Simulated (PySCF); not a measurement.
# Run report: C6H14N (charge +1), NMR shielding calculation

The run: NMR shielding calculation of C6H14N, charge +1. Method and program: GIAO X3LYP/pcSseg-1 NMR shielding, non-relativistic, gas phase (PySCF 2.14.0).

Some settings of this run were made unusual or wrong on purpose. The geometry comes from this level: GFN2-xTB.

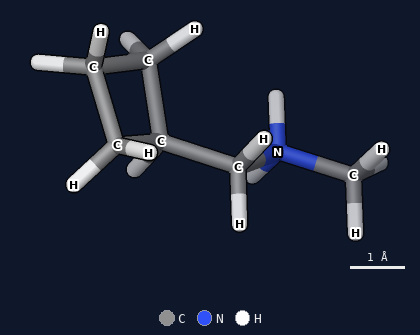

*The structure (stick view, seen at a tilt).*

Bond lengths as drawn: C–C 1.52 to 1.54 Å, C–H 1.09 Å, C–N 1.48 to 1.49 Å and H–N 1.03 Å.

## Input file
```
{"job": {"kind": "nmr", "xc": "X3LYP", "basis": "pcSseg-1", "pop": true, "grid": 0, "scf": {"max_cycle": 96}}, "charge": 1, "multiplicity": 1}
C      3.038645    -0.240093    -0.088583
N      1.718176     0.384630     0.122912
C      0.605879    -0.277147    -0.617965
C     -0.710028     0.440876    -0.365843
C     -1.303037     0.327354     1.051620
C     -2.639812    -0.130219     0.442758
C     -1.959400    -0.263956    -0.929132
H      3.803807     0.281942     0.482782
H      3.012048    -1.281506     0.226890
H      3.300494    -0.201059    -1.144505
H      1.755008     1.371701    -0.161996
H      1.479605     0.368815     1.123228
H      0.540221    -1.313468    -0.279940
H      0.845113    -0.271430    -1.683310
H     -0.641487     1.476304    -0.705700
H     -1.342222     1.250429     1.625127
H     -0.835976    -0.448644     1.657048
H     -3.054322    -1.045361     0.853532
H     -3.404123     0.640535     0.464259
H     -2.448883     0.242535    -1.755063
H     -1.768626    -1.295298    -1.214941
```

The first line tells a small driver script what to run in PySCF; the rest is the geometry in Å.

Run on 1 CPU thread, shared host.

Launch command:
```bash
OMP_NUM_THREADS=1 python <driver script> task.json out
```

## Log
```
final grid: 16264 points
cycle   1  E = -291.2499820574  dE =  9.750e-01  |g| = 4.554e-01  |ddm| = 3.880e+00
cycle   2  E = -291.2272715319  dE =  2.271e-02  |g| = 5.771e-01  |ddm| = 1.098e+00
cycle   3  E = -291.3074593240  dE = -8.019e-02  |g| = 6.278e-02  |ddm| = 5.381e-01
cycle   4  E = -291.3081835015  dE = -7.242e-04  |g| = 1.895e-02  |ddm| = 5.990e-02
cycle   5  E = -291.3082536922  dE = -7.019e-05  |g| = 7.831e-03  |ddm| = 1.760e-02
cycle   6  E = -291.3082675345  dE = -1.384e-05  |g| = 1.069e-03  |ddm| = 6.245e-03
cycle   7  E = -291.3082677580  dE = -2.235e-07  |g| = 4.390e-04  |ddm| = 1.220e-03
cycle   8  E = -291.3082677993  dE = -4.126e-08  |g| = 5.649e-05  |ddm| = 3.051e-04
cycle   9  E = -291.3082678000  dE = -7.179e-10  |g| = 1.437e-05  |ddm| = 7.927e-05
converged SCF energy = -291.3082678000

GIAO shielding tensors (ppm)
atom      isotropic    diamagn.    paramagn.     s11        s22        s33       span
  0 C      144.240     240.820     -96.580    120.479    126.664    185.577     65.098
  1 N      195.730     323.456    -127.726    177.928    202.560    206.703     28.775
  2 C      117.090     253.257    -136.166     84.806    115.140    151.325     66.519
  3 C      147.734     251.658    -103.923    134.496    152.082    156.626     22.130
  4 C      156.802     250.707     -93.905    139.713    152.898    177.794     38.081
  5 C      164.617     251.290     -86.673    153.383    160.320    180.149     26.766
  6 C      156.485     249.354     -92.869    141.077    149.964    178.413     37.337
  7 H       28.324      24.200       4.124     23.764     25.535     35.672     11.908
  8 H       28.554      26.826       1.728     24.289     26.735     34.636     10.347
  9 H       28.494      25.967       2.527     24.373     26.413     34.695     10.321
 10 H       27.686      32.442      -4.756     20.208     26.443     36.405     16.197
 11 H       27.098      34.150      -7.052     19.846     26.937     34.511     14.665
 12 H       28.729      34.715      -5.986     24.638     29.430     32.119      7.481
 13 H       28.353      33.452      -5.099     24.086     29.147     31.826      7.740
 14 H       29.293      34.131      -4.837     25.590     29.701     32.588      6.998
 15 H       29.320      31.370      -2.050     25.607     27.397     34.957      9.351
 16 H       30.215      33.247      -3.032     26.688     29.997     33.961      7.274
 17 H       29.380      29.044       0.336     25.714     26.421     36.005     10.291
 18 H       29.162      29.091       0.071     26.066     26.423     34.998      8.932
 19 H       29.072      29.565      -0.493     25.498     26.333     35.385      9.887
 20 H       29.744      31.283      -1.539     26.467     28.561     34.203      7.736
```

## Outcome

- outcome: converged
- total energy: −291.308268 hartree
- HOMO: −12.31 eV
- LUMO: −4.60 eV
- isotropic shielding, C: 117.1 to 164.6 ppm
- isotropic shielding, N: 195.7 ppm
- isotropic shielding, H: 27.1 to 30.2 ppm
- wall time: 23 s
- peak memory: 0.83 GiB

## Diagnosis

Some settings of this run were drawn to be unusual or wrong; see grid = 0. It converged; results that depend on the unusual settings are not reference values.

Hardware used: one thread of Arm Neoverse N1. The machine was shared with other jobs.
